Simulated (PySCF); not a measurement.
**Ba⁺: atomic calculation**

Ba⁺, configuration 1s2 2s2 2p6 3s2 3p6 3d10 4s2 4p6 4d10 5s2 5p6 5d1, multiplicity 2. Computed at this level: unrestricted PBE0, x2c-TZVPPall plus 1 even-tempered diffuse shell per l, spin-free X2C-1e, Gaussian nucleus (PySCF).

### Key numbers

```
      quantity                      value
       outcome                  converged
  total energy         −8134.1616 hartree
          ⟨S²⟩                      0.752
          ⟨L²⟩                       6.01
SCF iterations                          6
      hardware  1 CPU thread, shared host
      CPU time      2 s (integrals apart)
```

### Notes

This is not the ground configuration of the species.

### The input
```python
from pyscf import gto, scf, dft, mp, cc
import basis_set_exchange as bse
mol = gto.M(atom="Ba 0 0 0", charge=1, spin=1, symmetry="D2h",
            basis=gto.basis.parse(bse.get_basis("x2c-TZVPPall", elements=["Ba"], fmt="nwchem", augment_diffuse=1)),
            nucmod="G")
mf = dft.UKS(mol, xc="PBE0").sfx2c1e()
mf.irrep_nelec = {'Ag': (9, 9), 'B1g': (3, 2), 'B2g': (2, 2), 'B3g': (2, 2), 'B1u': (4, 4), 'B2u': (4, 4), 'B3u': (4, 4)}
mf.kernel()
```

The script is an equivalent of what the driver set up; the driver started from orbitals of its own, so the log can be shorter than this script's would be, and it computed the properties (radii, ⟨L²⟩, response) afterwards. It held the occupations shell by shell, which the script's counts by irreducible representation don't always enforce.

### Log (extracts)
```
damping factor = 0
level_shift factor = 0
DIIS = <class 'pyscf.scf.diis.CDIIS'>
diis_start_cycle = 1
diis_space = 10
diis_damp = 0
SCF conv_tol = 1e-09
SCF conv_tol_grad = None
number electrons alpha = 28  beta = 27
XC functionals = PBE0
    C. Adamo and V. Barone.,  J. Chem. Phys. 110, 6158 (1999)
    M. Ernzerhof and G. E. Scuseria.,  J. Chem. Phys. 110, 5029 (1999)
cycle= 1 E= -8134.16135020909  delta_E= -0.00737  |g|= 0.0264  |ddm|= 0.241
cycle= 2 E= -8134.16153312255  delta_E= -0.000183  |g|= 0.0168  |ddm|= 0.0758
cycle= 3 E= -8134.161599508  delta_E= -6.64e-05  |g|= 0.00163  |ddm|= 0.0257
cycle= 4 E= -8134.16160028641  delta_E= -7.78e-07  |g|= 0.000273  |ddm|= 0.00153
cycle= 5 E= -8134.1616003615  delta_E= -7.51e-08  |g|= 2.63e-05  |ddm|= 0.000774
cycle= 6 E= -8134.1616003621  delta_E= -6.05e-10  |g|= 2.62e-06  |ddm|= 6.53e-05
converged SCF energy = -8134.1616003621  <S^2> = 0.7515298  2S+1 = 2.0015292
```

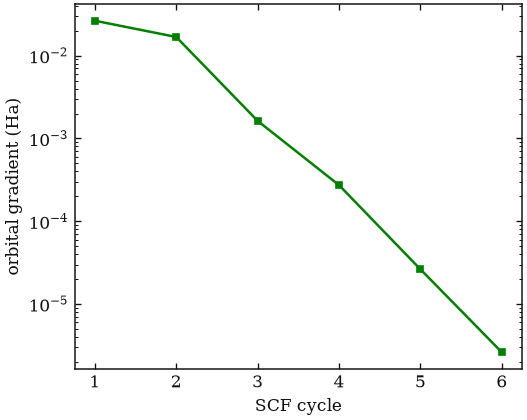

Fig. 1: Convergence: orbital gradient against the SCF cycle. The residual falls at every step. It goes from 0.026 to 2.6×10⁻⁶ in 6 steps.

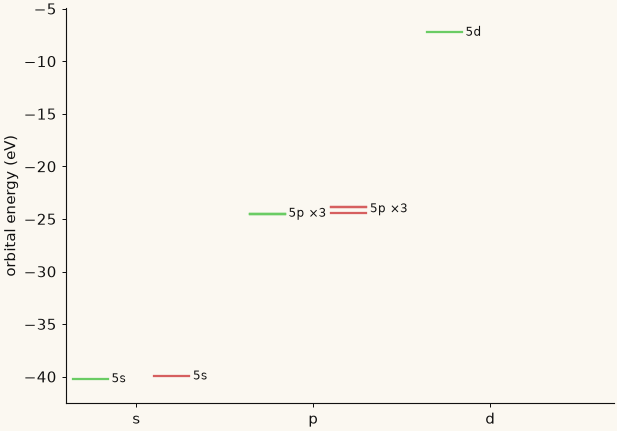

Fig. 2: Orbital energies of the mean field, from the top down to −40.2 eV, by angular momentum, α spin at the left of each column and β at the right; ×n counts the orbitals under one label. The highest filled orbital is 5d α at −7.24 eV, the lowest empty one s α at −6.19 eV.
